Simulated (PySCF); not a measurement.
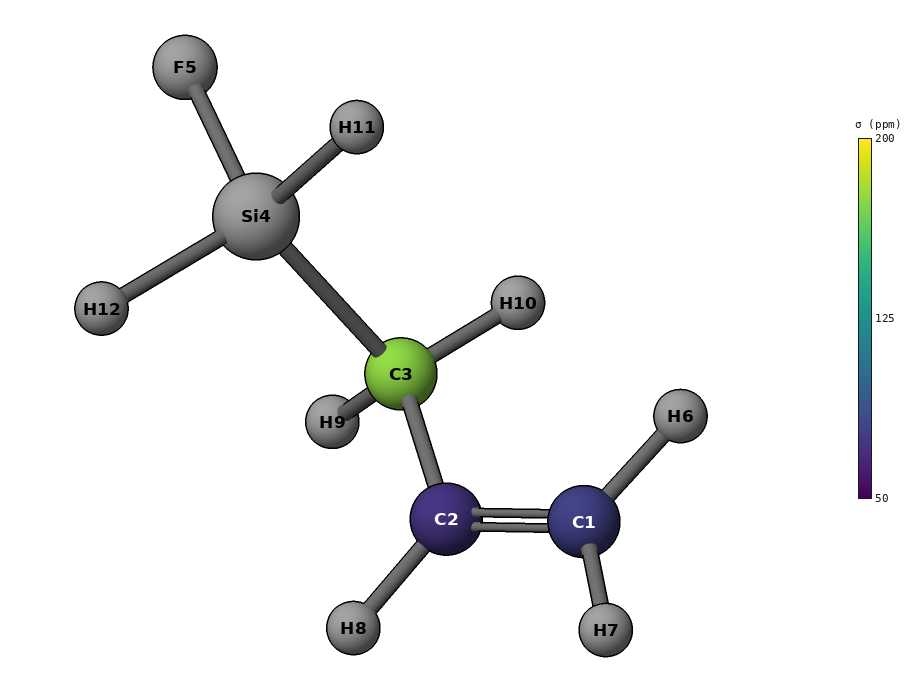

Atoms are coloured by their isotropic NMR shieldings (C only, the others grey). The geometry was computed by an optimisation with PBE0-D3(BJ)/def2-SVP. No frequency run is at hand to confirm it as a minimum. Method: GIAO PBE0/6-31G* NMR shielding, non-relativistic, gas phase (PySCF 2.14.0).

Give the isotropic NMR shieldings of the C atoms atom by atom.

| atom | σ (ppm) |
| --- | --- |
| C1 | 79.1 |
| C2 | 73.1 |
| C3 | 174.3 |

Run time: the PBE0/6-31G* NMR shielding run behind this (12 atoms in its input) took 6 s (wall time) on one thread of Arm Neoverse V1, with a peak memory of 0.48 GiB. The host was shared with other jobs, which can slow a run.
